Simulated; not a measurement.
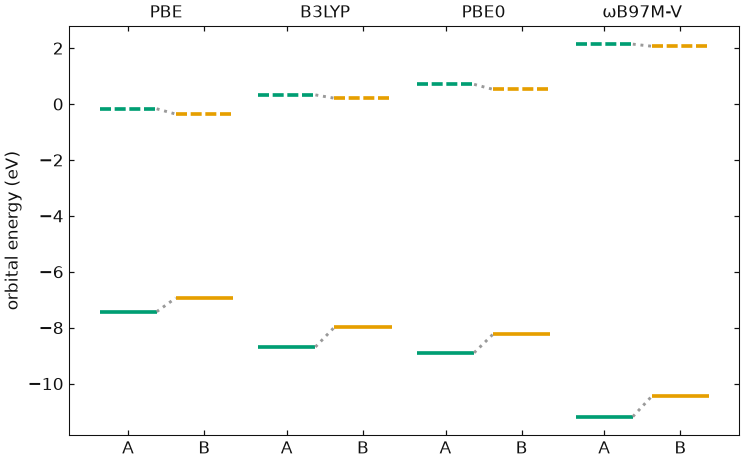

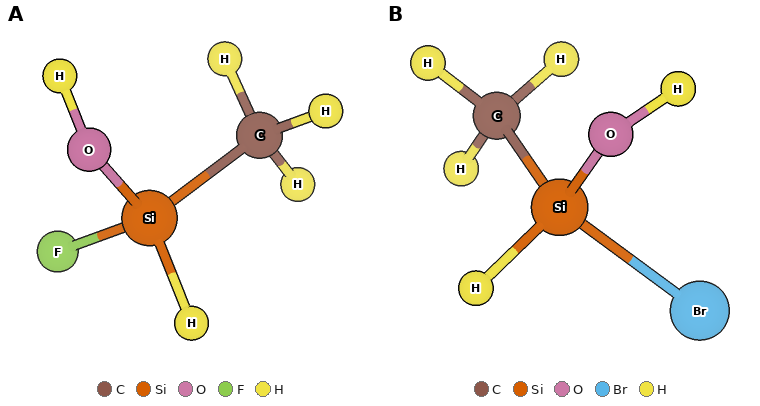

One change: A, CH₅FOSi (SMILES C[Si@@H](O)F), becomes B, CH₅BrOSi (SMILES C[Si@H](O)Br). F on Si is replaced by Br. HOMO (solid) and LUMO (dashed) computed in def2-TZVPP at PBE0-D4/def2-TZVP geometries, both minima by their frequencies, gas phase. Empty levels above zero depend strongly on the basis.

Q: What does the change do to HOMO and LUMO?

A: PBE: the HOMO rises by 0.49 eV, the LUMO falls by 0.19 eV, and the separation goes from 7.26 to 6.58 eV. B3LYP: the HOMO rises by 0.71 eV, the LUMO falls by 0.12 eV, and the separation goes from 9.01 to 8.19 eV. PBE0: the HOMO rises by 0.67 eV, the LUMO falls by 0.18 eV, and the separation goes from 9.60 to 8.75 eV. ωB97M-V: the HOMO rises by 0.73 eV, the LUMO falls by 0.07 eV, and the separation goes from 13.32 to 12.51 eV.

Q: Do the functionals agree on the effect?

A: They agree on the direction for both levels; the HOMO shift lies between 0.49 and 0.73 eV and the LUMO shift between −0.19 and −0.07 eV, while the separations themselves differ by up to 6.1 eV between functionals.
